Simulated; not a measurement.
**Molecular dynamics of BSiH₅OF₂ (part 1 of 3)**

The run: molecular dynamics of BSiH₅OF₂. Method and program: RKS r2SCAN-D4/def2-SVP.

It belongs to a series of runs on one base structure; here: dynamics from the highest image of the converged band. Figures and captions count atoms from 1; the log counts them from 0 in places.

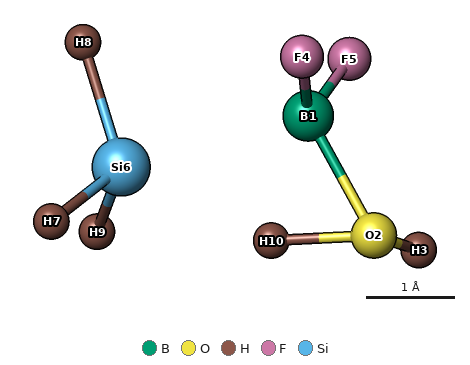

*The starting structure (ball-and-stick view, seen at a tilt; atoms are numbered from 1 in the order of the input).*

Bond lengths as drawn: B–F 1.34 to 1.35 Å, B–O 1.56 Å, H–O 0.97 to 1.21 Å and H–Si 1.49 to 1.50 Å.

## Key numbers

```json
{"quantity": "outcome", "value": "finished"}
{"quantity": "mean temperature over the second half", "value": "641 K"}
{"quantity": "trajectory", "value": "200 steps, 100 fs"}
{"quantity": "ensemble", "value": "nve"}
{"quantity": "temperature in the input", "value": "300.0 K"}
{"quantity": "time step", "value": "0.5 fs"}
{"quantity": "potential energy (last step)", "value": "−16105.1874 eV"}
{"quantity": "mean-field energy (last step)", "value": "−16105.1473 eV"}
{"quantity": "largest force (length of the vector) (last step)", "value": "3.231 eV/Å"}
{"quantity": "hardware", "value": "4 threads of AMD EPYC (Zen 3), 24 GiB of memory available, shared host"}
{"quantity": "wall time", "value": "4 min (CPU time 15 min)"}
{"quantity": "peak memory", "value": "0.18 GiB"}
```

## Notes

So short a trajectory is not equilibrated.

## The input
```yaml
crystal:
  periodic: [false, false, false]
  atoms:
    - { symbol: B, position_ang: [0.151894, 0.21716, 0.282635] }
    - { symbol: O, position_ang: [-0.22224, -0.520647, 1.606859] }
    - { symbol: H, position_ang: [-1.151071, -0.800705, 1.531866] }
    - { symbol: F, position_ang: [1.42756, -0.025994, -0.060265] }
    - { symbol: F, position_ang: [-0.813603, 0.031119, -0.648827] }
    - { symbol: Si, position_ang: [0.095238, 2.40604, 0.819357] }
    - { symbol: H, position_ang: [1.16061, 2.904781, 1.740649] }
    - { symbol: H, position_ang: [0.413676, 2.839921, -0.573788] }
    - { symbol: H, position_ang: [-1.21601, 3.015342, 1.208695] }
    - { symbol: H, position_ang: [-0.233752, 0.687683, 1.635522] }
basis:
  gaussian: { orbitals: def2-SVP }
hamiltonian:
  xc: r2scan
  dispersion: d4
md:
  timestep: 0.5
  n_steps: 200
  ensemble: nve
  temperature: 300.0
  initial_velocities: maxwell_boltzmann
  seed: 6564
```

Run as:
```bash
dft run input.yaml --threads 4 --pin off --max-ram 5120MiB --backend cpu --events-out ev --progress --plain --runs-dir out
```

## The program's output
```
Engine: dft, x86_64-unknown-linux-gnu
Functional definition: r2SCAN
  parameter k0 = 0.174
  parameter k1 = 0.065
  parameter a1 = 4.9479
  exchange = r2scan_x(k0 = k0, k1 = k1, a1 = a1)
  correlation = r2scan_c
1079 factors; their error is unknown
mean field evaluation 1: about -16100.6961 eV, gradient 5.1e1 eV
mean field evaluation 2: about -16092.5284 eV, gradient 8.5e1 eV
mean field evaluation 4: about -16104.8158 eV, gradient 4.5e0 eV
mean field evaluation 8: about -16104.8579 eV, gradient 7.0e-2 eV
mean field evaluation 16: about -16104.7896 eV, gradient 7.3e-5 eV
mean field -16104.78964722 eV, -591.8401033168 hartree, gradient 1.1e-5 eV, S^2 0.000000; 0 other end points of the search recorded, 0 dependent functions left out
the calculation of the forces begins
reference -16104.78965671 eV, -591.8401036658 hartree; 25, 25 occupied and 74, 74 virtual orbitals, 1079 factors
md step     0: t =     0.00 fs  T =   300.0 K  F+E_penalty+E_count = -16104.83174044 eV  E_kin = 0.310224 eV  conserved = -16104.52151645 eV  (28 SCF iters)
these checks for a lower state are left out or cut short: starts, cluster_reference, orbital_swaps, neighbouring_geometries, increment
1079 factors; their error is unknown
mean field -16104.78546951 eV, -591.8399497889 hartree, gradient 1.3e-5 eV, S^2 0.000000; 0 other end points of the search recorded, 0 dependent functions left out
the calculation of the forces begins
reference -16104.78547900 eV, -591.8399501377 hartree; 25, 25 occupied and 74, 74 virtual orbitals, 1079 factors
md step     1: t =     0.50 fs  T =   296.0 K  F+E_penalty+E_count = -16104.82757322 eV  E_kin = 0.306098 eV  conserved = -16104.52147508 eV  (32 SCF iters)
[... from here on the SCF iterations and repeated set-up lines of each step are left out, up to the last step ...]
md step     2: t =     1.00 fs  T =   284.6 K  F+E_penalty+E_count = -16104.81570221 eV  E_kin = 0.294328 eV  conserved = -16104.52137452 eV  (32 SCF iters)
md step     3: t =     1.50 fs  T =   267.4 K  F+E_penalty+E_count = -16104.79769767 eV  E_kin = 0.276465 eV  conserved = -16104.52123291 eV  (31 SCF iters)
md step     4: t =     2.00 fs  T =   246.3 K  F+E_penalty+E_count = -16104.77578277 eV  E_kin = 0.254710 eV  conserved = -16104.52107262 eV  (32 SCF iters)
md step     5: t =     2.50 fs  T =   223.9 K  F+E_penalty+E_count = -16104.75248549 eV  E_kin = 0.231569 eV  conserved = -16104.52091626 eV  (32 SCF iters)
md step     6: t =     3.00 fs  T =   202.6 K  F+E_penalty+E_count = -16104.73028540 eV  E_kin = 0.209502 eV  conserved = -16104.52078304 eV  (31 SCF iters)
md step     7: t =     3.50 fs  T =   184.3 K  F+E_penalty+E_count = -16104.71130368 eV  E_kin = 0.190617 eV  conserved = -16104.52068681 eV  (32 SCF iters)
md step     8: t =     4.00 fs  T =   170.6 K  F+E_penalty+E_count = -16104.69707246 eV  E_kin = 0.176436 eV  conserved = -16104.52063670 eV  (31 SCF iters)
md step     9: t =     4.50 fs  T =   162.2 K  F+E_penalty+E_count = -16104.68839810 eV  E_kin = 0.167764 eV  conserved = -16104.52063374 eV  (32 SCF iters)
md step    10: t =     5.00 fs  T =   159.2 K  F+E_penalty+E_count = -16104.68533415 eV  E_kin = 0.164660 eV  conserved = -16104.52067437 eV  (31 SCF iters)
md step    11: t =     5.50 fs  T =   161.0 K  F+E_penalty+E_count = -16104.68724255 eV  E_kin = 0.166493 eV  conserved = -16104.52074961 eV  (32 SCF iters)
md step    12: t =     6.00 fs  T =   166.4 K  F+E_penalty+E_count = -16104.69293154 eV  E_kin = 0.172083 eV  conserved = -16104.52084851 eV  (32 SCF iters)
md step    13: t =     6.50 fs  T =   174.0 K  F+E_penalty+E_count = -16104.70084014 eV  E_kin = 0.179882 eV  conserved = -16104.52095787 eV  (32 SCF iters)
md step    14: t =     7.00 fs  T =   182.0 K  F+E_penalty+E_count = -16104.70925662 eV  E_kin = 0.188194 eV  conserved = -16104.52106305 eV  (32 SCF iters)
md step    15: t =     7.50 fs  T =   189.0 K  F+E_penalty+E_count = -16104.71655812 eV  E_kin = 0.195410 eV  conserved = -16104.52114836 eV  (32 SCF iters)
md step    16: t =     8.00 fs  T =   193.7 K  F+E_penalty+E_count = -16104.72146094 eV  E_kin = 0.200262 eV  conserved = -16104.52119872 eV  (32 SCF iters)
md step    17: t =     8.50 fs  T =   195.4 K  F+E_penalty+E_count = -16104.72326072 eV  E_kin = 0.202058 eV  conserved = -16104.52120247 eV  (29 SCF iters)
md step    18: t =     9.00 fs  T =   194.3 K  F+E_penalty+E_count = -16104.72202353 eV  E_kin = 0.200872 eV  conserved = -16104.52115163 eV  (32 SCF iters)
md step    19: t =     9.50 fs  T =   191.1 K  F+E_penalty+E_count = -16104.71868730 eV  E_kin = 0.197639 eV  conserved = -16104.52104862 eV  (32 SCF iters)
md step    20: t =    10.00 fs  T =   187.7 K  F+E_penalty+E_count = -16104.71500983 eV  E_kin = 0.194102 eV  conserved = -16104.52090829 eV  (32 SCF iters)
md step    21: t =    10.50 fs  T =   186.2 K  F+E_penalty+E_count = -16104.71332280 eV  E_kin = 0.192566 eV  conserved = -16104.52075714 eV  (31 SCF iters)
md step    22: t =    11.00 fs  T =   189.0 K  F+E_penalty+E_count = -16104.71610175 eV  E_kin = 0.195472 eV  conserved = -16104.52062979 eV  (32 SCF iters)
md step    23: t =    11.50 fs  T =   198.1 K  F+E_penalty+E_count = -16104.72543102 eV  E_kin = 0.204874 eV  conserved = -16104.52055716 eV  (31 SCF iters)
md step    24: t =    12.00 fs  T =   214.6 K  F+E_penalty+E_count = -16104.74251066 eV  E_kin = 0.221951 eV  conserved = -16104.52055990 eV  (30 SCF iters)
md step    25: t =    12.50 fs  T =   238.6 K  F+E_penalty+E_count = -16104.76733918 eV  E_kin = 0.246699 eV  conserved = -16104.52064036 eV  (30 SCF iters)
md step    26: t =    13.00 fs  T =   268.7 K  F+E_penalty+E_count = -16104.79867415 eV  E_kin = 0.277892 eV  conserved = -16104.52078249 eV  (30 SCF iters)
md step    27: t =    13.50 fs  T =   303.0 K  F+E_penalty+E_count = -16104.83427634 eV  E_kin = 0.313318 eV  conserved = -16104.52095793 eV  (30 SCF iters)
md step    28: t =    14.00 fs  T =   338.7 K  F+E_penalty+E_count = -16104.87136260 eV  E_kin = 0.350230 eV  conserved = -16104.52113243 eV  (29 SCF iters)
md step    29: t =    14.50 fs  T =   373.2 K  F+E_penalty+E_count = -16104.90715950 eV  E_kin = 0.385887 eV  conserved = -16104.52127271 eV  (29 SCF iters)
md step    30: t =    15.00 fs  T =   404.3 K  F+E_penalty+E_count = -16104.93944430 eV  E_kin = 0.418092 eV  conserved = -16104.52135245 eV  (29 SCF iters)
md step    31: t =    15.50 fs  T =   430.9 K  F+E_penalty+E_count = -16104.96697462 eV  E_kin = 0.445616 eV  conserved = -16104.52135820 eV  (30 SCF iters)
md step    32: t =    16.00 fs  T =   453.0 K  F+E_penalty+E_count = -16104.98972196 eV  E_kin = 0.468430 eV  conserved = -16104.52129200 eV  (30 SCF iters)
md step    33: t =    16.50 fs  T =   471.6 K  F+E_penalty+E_count = -16105.00885472 eV  E_kin = 0.487686 eV  conserved = -16104.52116856 eV  (30 SCF iters)
md step    34: t =    17.00 fs  T =   488.8 K  F+E_penalty+E_count = -16105.02648083 eV  E_kin = 0.505464 eV  conserved = -16104.52101732 eV  (29 SCF iters)
md step    35: t =    17.50 fs  T =   507.0 K  F+E_penalty+E_count = -16105.04517958 eV  E_kin = 0.524304 eV  conserved = -16104.52087526 eV  (29 SCF iters)
md step    36: t =    18.00 fs  T =   528.6 K  F+E_penalty+E_count = -16105.06741203 eV  E_kin = 0.546633 eV  conserved = -16104.52077897 eV  (29 SCF iters, 3 dispersion substeps)
md step    37: t =    18.50 fs  T =   555.3 K  F+E_penalty+E_count = -16105.09493156 eV  E_kin = 0.574176 eV  conserved = -16104.52075524 eV  (28 SCF iters, 3 dispersion substeps)
md step    38: t =    19.00 fs  T =   587.5 K  F+E_penalty+E_count = -16105.12834194 eV  E_kin = 0.607530 eV  conserved = -16104.52081219 eV  (30 SCF iters, 3 dispersion substeps)
md step    39: t =    19.50 fs  T =   624.7 K  F+E_penalty+E_count = -16105.16694575 eV  E_kin = 0.646012 eV  conserved = -16104.52093354 eV  (30 SCF iters, 3 dispersion substeps)
md step    40: t =    20.00 fs  T =   665.2 K  F+E_penalty+E_count = -16105.20894785 eV  E_kin = 0.687859 eV  conserved = -16104.52108842 eV  (30 SCF iters, 3 dispersion substeps)
md step    41: t =    20.50 fs  T =   706.6 K  F+E_penalty+E_count = -16105.25191707 eV  E_kin = 0.730677 eV  conserved = -16104.52124035 eV  (29 SCF iters, 3 dispersion substeps)
md step    42: t =    21.00 fs  T =   746.5 K  F+E_penalty+E_count = -16105.29334749 eV  E_kin = 0.771985 eV  conserved = -16104.52136243 eV  (29 SCF iters, 3 dispersion substeps)
md step    43: t =    21.50 fs  T =   783.0 K  F+E_penalty+E_count = -16105.33110870 eV  E_kin = 0.809663 eV  conserved = -16104.52144568 eV  (30 SCF iters, 3 dispersion substeps)
md step    44: t =    22.00 fs  T =   814.4 K  F+E_penalty+E_count = -16105.36363407 eV  E_kin = 0.842133 eV  conserved = -16104.52150155 eV  (30 SCF iters, 3 dispersion substeps)
md step    45: t =    22.50 fs  T =   839.7 K  F+E_penalty+E_count = -16105.38982749 eV  E_kin = 0.868279 eV  conserved = -16104.52154802 eV  (29 SCF iters, 3 dispersion substeps)
md step    46: t =    23.00 fs  T =   858.0 K  F+E_penalty+E_count = -16105.40887351 eV  E_kin = 0.887285 eV  conserved = -16104.52158824 eV  (30 SCF iters, 3 dispersion substeps)
md step    47: t =    23.50 fs  T =   869.0 K  F+E_penalty+E_count = -16105.42021580 eV  E_kin = 0.898611 eV  conserved = -16104.52160514 eV  (30 SCF iters, 3 dispersion substeps)
md step    48: t =    24.00 fs  T =   872.5 K  F+E_penalty+E_count = -16105.42380578 eV  E_kin = 0.902234 eV  conserved = -16104.52157149 eV  (30 SCF iters, 3 dispersion substeps)
md step    49: t =    24.50 fs  T =   869.4 K  F+E_penalty+E_count = -16105.42048129 eV  E_kin = 0.899014 eV  conserved = -16104.52146685 eV  (30 SCF iters, 3 dispersion substeps)
md step    50: t =    25.00 fs  T =   861.6 K  F+E_penalty+E_count = -16105.41220837 eV  E_kin = 0.890913 eV  conserved = -16104.52129512 eV  (30 SCF iters, 3 dispersion substeps)
md step    51: t =    25.50 fs  T =   851.8 K  F+E_penalty+E_count = -16105.40196198 eV  E_kin = 0.880875 eV  conserved = -16104.52108700 eV  (29 SCF iters, 3 dispersion substeps)
md step    52: t =    26.00 fs  T =   843.6 K  F+E_penalty+E_count = -16105.39321006 eV  E_kin = 0.872318 eV  conserved = -16104.52089159 eV  (29 SCF iters, 3 dispersion substeps)
md step    53: t =    26.50 fs  T =   839.8 K  F+E_penalty+E_count = -16105.38913182 eV  E_kin = 0.868372 eV  conserved = -16104.52075997 eV  (30 SCF iters, 3 dispersion substeps)
md step    54: t =    27.00 fs  T =   842.4 K  F+E_penalty+E_count = -16105.39180927 eV  E_kin = 0.871078 eV  conserved = -16104.52073166 eV  (28 SCF iters, 3 dispersion substeps)
md step    55: t =    27.50 fs  T =   851.8 K  F+E_penalty+E_count = -16105.40163845 eV  E_kin = 0.880822 eV  conserved = -16104.52081648 eV  (28 SCF iters, 3 dispersion substeps)
md step    56: t =    28.00 fs  T =   866.7 K  F+E_penalty+E_count = -16105.41718088 eV  E_kin = 0.896188 eV  conserved = -16104.52099264 eV  (27 SCF iters, 3 dispersion substeps)
md step    57: t =    28.50 fs  T =   884.2 K  F+E_penalty+E_count = -16105.43552254 eV  E_kin = 0.914314 eV  conserved = -16104.52120898 eV  (29 SCF iters, 3 dispersion substeps)
md step    58: t =    29.00 fs  T =   901.0 K  F+E_penalty+E_count = -16105.45307531 eV  E_kin = 0.931674 eV  conserved = -16104.52140175 eV  (29 SCF iters, 3 dispersion substeps)
md step    59: t =    29.50 fs  T =   913.9 K  F+E_penalty+E_count = -16105.46658500 eV  E_kin = 0.945070 eV  conserved = -16104.52151476 eV  (29 SCF iters, 3 dispersion substeps)
md step    60: t =    30.00 fs  T =   921.1 K  F+E_penalty+E_count = -16105.47401664 eV  E_kin = 0.952495 eV  conserved = -16104.52152178 eV  (28 SCF iters, 3 dispersion substeps)
md step    61: t =    30.50 fs  T =   922.1 K  F+E_penalty+E_count = -16105.47497455 eV  E_kin = 0.953534 eV  conserved = -16104.52144008 eV  (29 SCF iters, 3 dispersion substeps)
md step    62: t =    31.00 fs  T =   917.9 K  F+E_penalty+E_count = -16105.47048324 eV  E_kin = 0.949165 eV  conserved = -16104.52131809 eV  (30 SCF iters, 3 dispersion substeps)
md step    63: t =    31.50 fs  T =   910.1 K  F+E_penalty+E_count = -16105.46229354 eV  E_kin = 0.941088 eV  conserved = -16104.52120582 eV  (29 SCF iters, 3 dispersion substeps)
md step    64: t =    32.00 fs  T =   900.3 K  F+E_penalty+E_count = -16105.45214045 eV  E_kin = 0.931013 eV  conserved = -16104.52112702 eV  (29 SCF iters, 3 dispersion substeps)
md step    65: t =    32.50 fs  T =   890.0 K  F+E_penalty+E_count = -16105.44137543 eV  E_kin = 0.920303 eV  conserved = -16104.52107209 eV  (29 SCF iters, 3 dispersion substeps)
md step    66: t =    33.00 fs  T =   880.1 K  F+E_penalty+E_count = -16105.43108420 eV  E_kin = 0.910070 eV  conserved = -16104.52101464 eV  (30 SCF iters, 3 dispersion substeps)
md step    67: t =    33.50 fs  T =   871.8 K  F+E_penalty+E_count = -16105.42243224 eV  E_kin = 0.901492 eV  conserved = -16104.52093996 eV  (30 SCF iters, 3 dispersion substeps)
md step    68: t =    34.00 fs  T =   866.5 K  F+E_penalty+E_count = -16105.41684384 eV  E_kin = 0.895985 eV  conserved = -16104.52085879 eV  (29 SCF iters, 3 dispersion substeps)
md step    69: t =    34.50 fs  T =   865.5 K  F+E_penalty+E_count = -16105.41581430 eV  E_kin = 0.895015 eV  conserved = -16104.52079976 eV  (29 SCF iters, 3 dispersion substeps)
md step    70: t =    35.00 fs  T =   870.0 K  F+E_penalty+E_count = -16105.42044343 eV  E_kin = 0.899648 eV  conserved = -16104.52079532 eV  (30 SCF iters, 3 dispersion substeps)
md step    71: t =    35.50 fs  T =   880.1 K  F+E_penalty+E_count = -16105.43092076 eV  E_kin = 0.910056 eV  conserved = -16104.52086520 eV  (30 SCF iters, 3 dispersion substeps)
md step    72: t =    36.00 fs  T =   894.7 K  F+E_penalty+E_count = -16105.44619666 eV  E_kin = 0.925186 eV  conserved = -16104.52101100 eV  (29 SCF iters, 3 dispersion substeps)
md step    73: t =    36.50 fs  T =   911.7 K  F+E_penalty+E_count = -16105.46395872 eV  E_kin = 0.942746 eV  conserved = -16104.52121285 eV  (30 SCF iters, 3 dispersion substeps)
md step    74: t =    37.00 fs  T =   927.9 K  F+E_penalty+E_count = -16105.48094700 eV  E_kin = 0.959513 eV  conserved = -16104.52143376 eV  (29 SCF iters, 3 dispersion substeps)
md step    75: t =    37.50 fs  T =   939.9 K  F+E_penalty+E_count = -16105.49354604 eV  E_kin = 0.971917 eV  conserved = -16104.52162871 eV  (27 SCF iters, 3 dispersion substeps)
md step    76: t =    38.00 fs  T =   944.6 K  F+E_penalty+E_count = -16105.49851710 eV  E_kin = 0.976761 eV  conserved = -16104.52175572 eV  (29 SCF iters, 3 dispersion substeps)
md step    77: t =    38.50 fs  T =   939.9 K  F+E_penalty+E_count = -16105.49367549 eV  E_kin = 0.971884 eV  conserved = -16104.52179160 eV  (30 SCF iters, 3 dispersion substeps)
md step    78: t =    39.00 fs  T =   925.0 K  F+E_penalty+E_count = -16105.47827567 eV  E_kin = 0.956534 eV  conserved = -16104.52174214 eV  (30 SCF iters, 3 dispersion substeps)
md step    79: t =    39.50 fs  T =   900.6 K  F+E_penalty+E_count = -16105.45295296 eV  E_kin = 0.931316 eV  conserved = -16104.52163657 eV  (30 SCF iters, 3 dispersion substeps)
md step    80: t =    40.00 fs  T =   868.2 K  F+E_penalty+E_count = -16105.41930826 eV  E_kin = 0.897800 eV  conserved = -16104.52150842 eV  (30 SCF iters, 3 dispersion substeps)
md step    81: t =    40.50 fs  T =   829.8 K  F+E_penalty+E_count = -16105.37942966 eV  E_kin = 0.858057 eV  conserved = -16104.52137283 eV  (30 SCF iters, 3 dispersion substeps)
md step    82: t =    41.00 fs  T =   787.6 K  F+E_penalty+E_count = -16105.33565042 eV  E_kin = 0.814427 eV  conserved = -16104.52122349 eV  (29 SCF iters, 3 dispersion substeps)
md step    83: t =    41.50 fs  T =   744.2 K  F+E_penalty+E_count = -16105.29059540 eV  E_kin = 0.769544 eV  conserved = -16104.52105098 eV  (29 SCF iters, 3 dispersion substeps)
md step    84: t =    42.00 fs  T =   702.5 K  F+E_penalty+E_count = -16105.24727925 eV  E_kin = 0.726417 eV  conserved = -16104.52086205 eV  (30 SCF iters, 3 dispersion substeps)
md step    85: t =    42.50 fs  T =   665.6 K  F+E_penalty+E_count = -16105.20896397 eV  E_kin = 0.688278 eV  conserved = -16104.52068605 eV  (28 SCF iters, 3 dispersion substeps)
md step    86: t =    43.00 fs  T =   636.4 K  F+E_penalty+E_count = -16105.17868603 eV  E_kin = 0.658124 eV  conserved = -16104.52056236 eV  (28 SCF iters, 3 dispersion substeps)
md step    87: t =    43.50 fs  T =   617.1 K  F+E_penalty+E_count = -16105.15863453 eV  E_kin = 0.638113 eV  conserved = -16104.52052143 eV  (28 SCF iters, 3 dispersion substeps)
md step    88: t =    44.00 fs  T =   608.4 K  F+E_penalty+E_count = -16105.14966135 eV  E_kin = 0.629089 eV  conserved = -16104.52057205 eV  (28 SCF iters, 3 dispersion substeps)
md step    89: t =    44.50 fs  T =   609.6 K  F+E_penalty+E_count = -16105.15111907 eV  E_kin = 0.630419 eV  conserved = -16104.52070020 eV  (28 SCF iters, 3 dispersion substeps)
md step    90: t =    45.00 fs  T =   619.1 K  F+E_penalty+E_count = -16105.16106049 eV  E_kin = 0.640186 eV  conserved = -16104.52087410 eV  (28 SCF iters, 3 dispersion substeps)
md step    91: t =    45.50 fs  T =   634.1 K  F+E_penalty+E_count = -16105.17671930 eV  E_kin = 0.655664 eV  conserved = -16104.52105503 eV  (29 SCF iters, 3 dispersion substeps)
md step    92: t =    46.00 fs  T =   651.7 K  F+E_penalty+E_count = -16105.19512958 eV  E_kin = 0.673926 eV  conserved = -16104.52120352 eV  (29 SCF iters, 3 dispersion substeps)
md step    93: t =    46.50 fs  T =   669.6 K  F+E_penalty+E_count = -16105.21375648 eV  E_kin = 0.692468 eV  conserved = -16104.52128882 eV  (29 SCF iters, 3 dispersion substeps)
md step    94: t =    47.00 fs  T =   686.3 K  F+E_penalty+E_count = -16105.23099556 eV  E_kin = 0.709698 eV  conserved = -16104.52129780 eV  (27 SCF iters, 3 dispersion substeps)
md step    95: t =    47.50 fs  T =   701.3 K  F+E_penalty+E_count = -16105.24639331 eV  E_kin = 0.725151 eV  conserved = -16104.52124240 eV  (29 SCF iters, 3 dispersion substeps)
md step    96: t =    48.00 fs  T =   714.9 K  F+E_penalty+E_count = -16105.26047638 eV  E_kin = 0.739315 eV  conserved = -16104.52116146 eV  (29 SCF iters, 3 dispersion substeps)
md step    97: t =    48.50 fs  T =   728.3 K  F+E_penalty+E_count = -16105.27419852 eV  E_kin = 0.753095 eV  conserved = -16104.52110362 eV  (29 SCF iters, 3 dispersion substeps)
md step    98: t =    49.00 fs  T =   741.9 K  F+E_penalty+E_count = -16105.28823605 eV  E_kin = 0.767133 eV  conserved = -16104.52110346 eV  (29 SCF iters, 3 dispersion substeps)
md step    99: t =    49.50 fs  T =   755.6 K  F+E_penalty+E_count = -16105.30248772 eV  E_kin = 0.781325 eV  conserved = -16104.52116252 eV  (30 SCF iters, 3 dispersion substeps)
md step   100: t =    50.00 fs  T =   768.6 K  F+E_penalty+E_count = -16105.31605541 eV  E_kin = 0.794805 eV  conserved = -16104.52125060 eV  (29 SCF iters, 3 dispersion substeps)
```
